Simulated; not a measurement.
# Ge$_{2}$H$_{4}$O$_{2}$: what the fields show

Input

```
crystal:
  periodic: [false, false, false]
  atoms:
    - { symbol: O, position_ang: [0.1131, 1.774, -1.0515] }
    - { symbol: Ge, position_ang: [-0.4139, 0.7351, 0.2794] }
    - { symbol: O, position_ang: [1.0026, -0.1285, 0.8614] }
    - { symbol: Ge, position_ang: [0.3948, -1.5209, 0.0245] }
    - { symbol: H, position_ang: [-0.792, 2.133, -1.4552] }
    - { symbol: H, position_ang: [-1.1665, 1.3475, 1.4948] }
    - { symbol: H, position_ang: [1.153, -1.8578, -1.2509] }
    - { symbol: H, position_ang: [-0.1989, -2.5394, 1.0416] }
basis:
  gaussian: { orbitals: def2-SVP }
hamiltonian:
  xc: b3lyp
  dispersion: d4
relax:
  f_tol: 0.02
  max_steps: 50
output:
  orbitals: {}
```

Launched as:

```sh
dft run input.yaml --threads 2 --pin off --max-ram 3072MiB --backend cpu --events-out ev --progress --plain --runs-dir out
```

The fields are those of the run's last geometry, not of the input's.

Computed with RKS B3LYP-D4/def2-SVP.

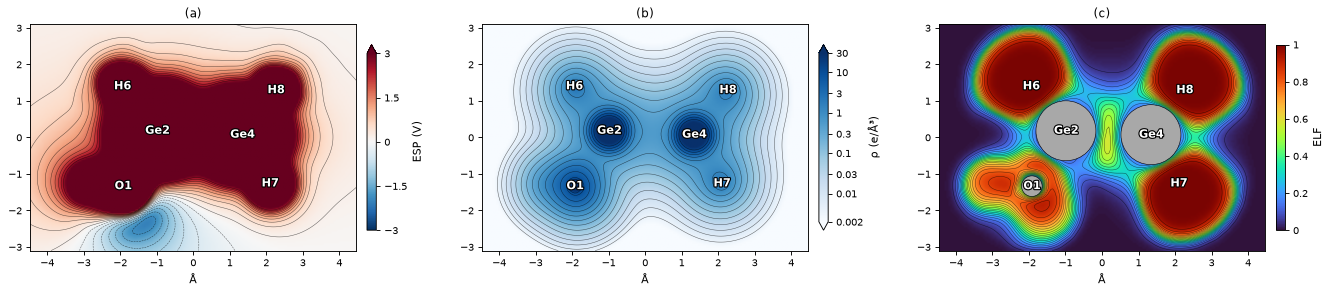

Figure 1. (a) electrostatic potential; (b) electron density; (c) electron localisation function on the plane of atoms Ge2, Ge4 and H7. Grey discs cover the atomic cores in the ELF map.

> Describe what can be read from this map.

- The plane passes through O, Ge and H nuclei.
- Ge–O (1.78 Å): the density is about 0.95 e/Å³ at the midpoint; the ELF peaks at about 0.85 in the valence shell of O, 0.6 Å from its nucleus, and is about 0.35 at the midpoint.
- Ge–Ge (2.33 Å): the density is about 0.54 e/Å³ at the midpoint; the ELF reaches about 0.55 near the midpoint.
- Ge–H (1.54 Å): the density is about 1.1 e/Å³ at the midpoint; the ELF climbs to about 1 towards the hydrogen.
- The ELF also peaks beside O1, away from the bonds: lone-pair regions.
- In this plane, outside the dense part of the molecule, the potential is most negative (−2.0 V) near O1.

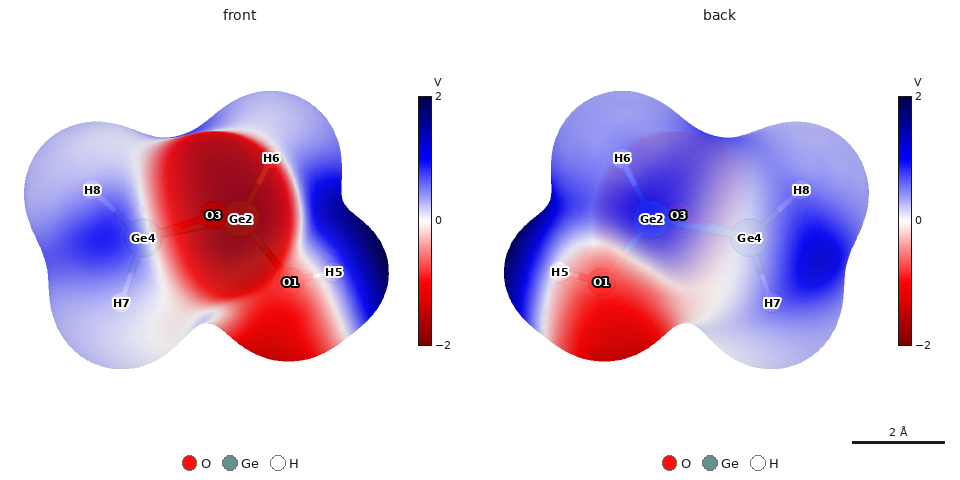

Figure 2. The molecular electrostatic potential painted on the density surface at 0.001 e/bohr³, seen from the front and from behind; red is negative and blue positive.

> Where is the surface potential most negative and most positive?

The most negative region (about −1.7 V) lies over O3, the most positive (about +1.9 V) over H5. O3 is a likely acceptor of a hydrogen bond.

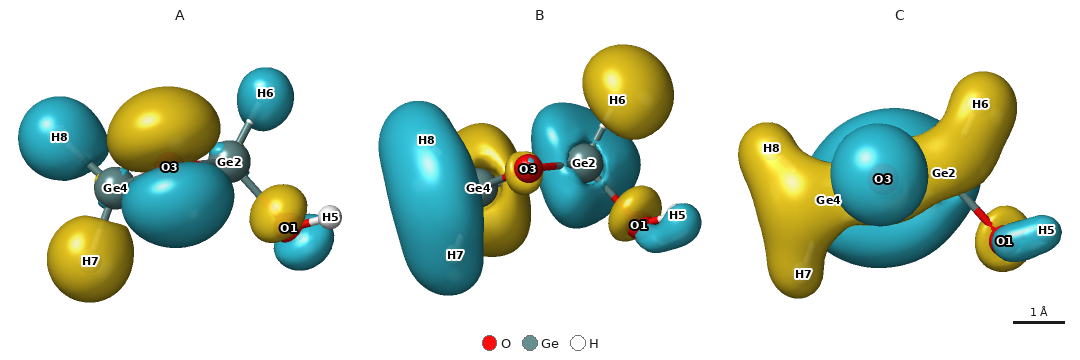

Figure 3. Three frontier orbitals at ±0.08 Å⁻³ᐟ² (yellow and cyan are the two phases), in no order.

> Order the three orbitals by energy and name them.

A is the HOMO−1 (−7.69 eV). Its weight (Hirshfeld) is mainly on O3 (about 65 %), Ge4 (about 10 %) and Ge2 (about 5 %); largely a lone pair of O3. C is the HOMO (−6.61 eV). Its weight (Hirshfeld) is mainly on O3 (about 30 %), Ge4 (about 30 %) and Ge2 (about 30 %). B is the LUMO (−1.50 eV). It lies mainly on Ge4 (about 45 %), Ge2 (about 30 %) and H6 (about 10 %).

> What is the HOMO–LUMO gap?

5.11 eV between the orbital energies.

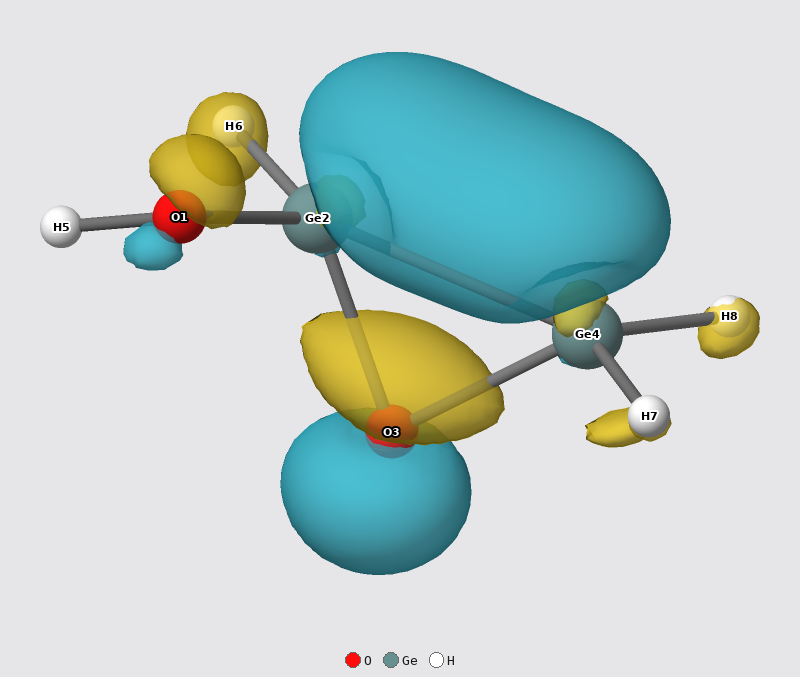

Figure 4. The HOMO at ±0.15 Å⁻³ᐟ² (yellow and cyan are the two phases), seen at an oblique angle.

> What is the character of this orbital?

By Hirshfeld shares it lies mainly on O3 (about 30 %), Ge4 (about 30 %) and Ge2 (about 30 %). Its energy is −6.61 eV.

Time and hardware: the B3LYP-D4/def2-SVP relaxation behind this (8 atoms in its input) took 45 s of wall time on 2 threads of Intel Xeon 6975P-C (Granite Rapids), with a peak memory of 0.31 GiB. The host was shared, and the program was a development build.
